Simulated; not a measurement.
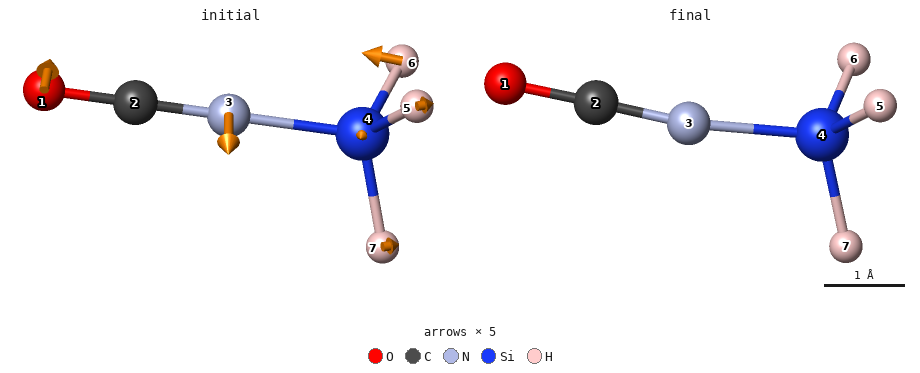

The structure of CH$_{3}$NOSi before (left) and after (right) a constrained relaxation, at one scale. The orange arrows give the displacements, magnified 5 times.

A ball-and-stick model, seen from a free direction.

Computed with an electronic-structure code, RKS PBE0-D4/def2-TZVP. (held fixed: the distance between atoms 4 (Si) and 6 (H), counting from 1; force threshold 0.005 eV/Å; at most 200 steps)

Q: Describe what moved and what it gained.

A: After 12 accepted moves (15 points after the start) the energy has fallen by 0.08 kJ/mol. Largest force component: 0.033 eV/Å at the start, 0.0038 eV/Å at the end. The line search rejected the trial steps at points 5, 7, 9 of the run, counted from 0. The largest move after the best rigid fit is that of N3, 0.15 Å. Largest moves by element: N 0.15 Å, O 0.12 Å, H 0.10 Å, Si 0.02 Å, C 0.01 Å. Bond angles that change, for instance: C2–N3–Si4 179.9° → 168.5°.

Time and hardware: the run behind this (7 atoms in its input) took 47 s of wall time on 2 threads (processor not recorded). The program was a development build.
